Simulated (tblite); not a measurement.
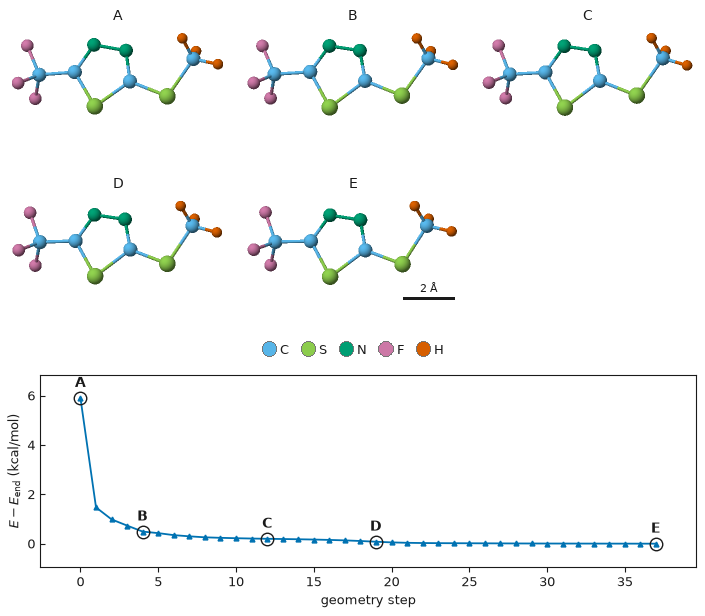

Frames of a relaxation of C₄H₃F₃N₂S₂, marked on the history of the run. The picture is a ball-and-stick view, seen at a tilt.

Level of theory: tblite 0.8.0, GFN2-xTB geometry optimisation, gas phase. 

Q: Describe the path.

A: The energy falls by 5.90 kcal/mol in 37 geometry steps. An F atom moves most after the best rigid fit: 0.14 Å. By element the largest moves are F 0.14 Å, H 0.11 Å, N 0.11 Å, S 0.10 Å, C 0.08 Å. Some distances before and after: N–N 1.382 → 1.310 Å, C–N 1.327 → 1.286 Å, C–S 1.723 → 1.759 Å, C–F 1.369 → 1.344 Å. Among the angles between lasting bonds that change: S–C–H 109.9° → 106.3°, C–S–C 87.9° → 84.4°, H–C–H 108.1° → 111.0°. From step 0 to 4: an N atom moves most (0.05 Å), energy −5.41 kcal/mol. From step 4 to 12: an F atom moves most (0.05 Å), energy −0.29 kcal/mol. From step 12 to 19: an F atom moves most (0.07 Å), energy −0.12 kcal/mol. From step 19 to 37: an H atom moves most (0.05 Å), energy −0.08 kcal/mol.

| step | E − E(0), kcal/mol |
| --- | --- |
| 0 | 0.00 |
| 1 | -4.43 |
| 2 | -4.92 |
| 3 | -5.17 |
| 4 | -5.41 |
| 5 | -5.47 |
| 6 | -5.55 |
| 7 | -5.60 |
| 8 | -5.64 |
| 9 | -5.66 |
| 10 | -5.68 |
| 11 | -5.69 |
| 13 | -5.71 |
| 14 | -5.72 |
| 16 | -5.75 |
| 17 | -5.77 |
| 19 | -5.82 |
| 20 | -5.85 |
| 21 | -5.87 |
| 23 | -5.88 |
| 24 | -5.88 |
| 26 | -5.89 |
| 27 | -5.89 |
| 28 | -5.89 |
| 30 | -5.89 |
| 31 | -5.90 |
| 33 | -5.90 |
| 34 | -5.90 |
| 36 | -5.90 |
| 37 | -5.90 |

Timing: the GFN2-xTB geometry optimisation behind this (14 atoms in its input) took 0.3 s of wall time on one thread of Arm Neoverse V1, with a peak memory of 0.18 GiB. The host was shared with other jobs, which can slow a run.
